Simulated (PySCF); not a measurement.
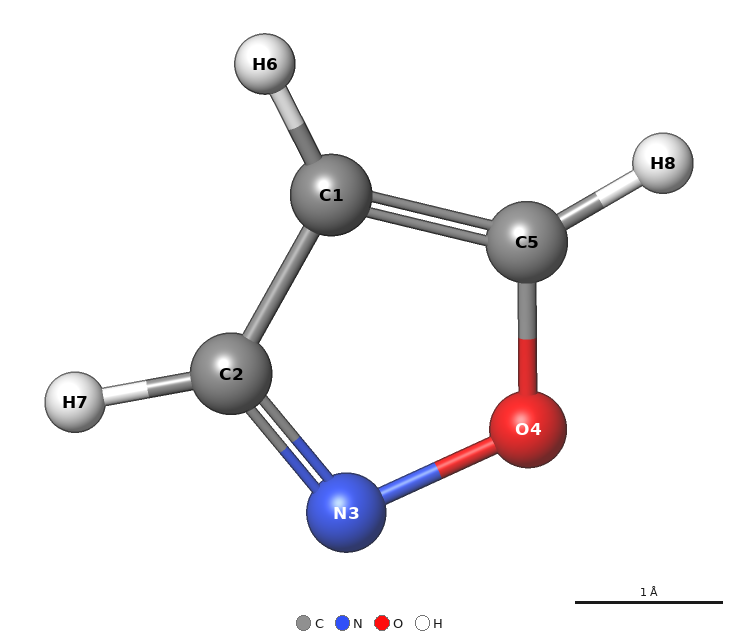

Geometry: a frame of a GFN2-xTB molecular-dynamics simulation, not a minimum.

Estimate the angles C2–C1–C5, C2–C1–H6, C5–C1–H6, C1–C2–N3, C1–C2–H7, N3–C2–H7, C2–N3–O4, N3–O4–C5, C1–C5–O4, C1–C5–H8, O4–C5–H8.

```
   angle  degrees
C2–C1–C5    103.2
C2–C1–H6    124.6
C5–C1–H6    132.1
C1–C2–N3    112.3
C1–C2–H7    129.6
N3–C2–H7    116.7
C2–N3–O4    105.8
N3–O4–C5    111.7
C1–C5–O4    106.9
C1–C5–H8    135.1
O4–C5–H8    118.0
```

The PBE0/pcSseg-1 NMR shielding run behind this (8 atoms in its input) took 7.9 s of wall time on one thread of Arm Neoverse N1, with a peak memory of 0.48 GiB. The host was shared, so the time is rough.
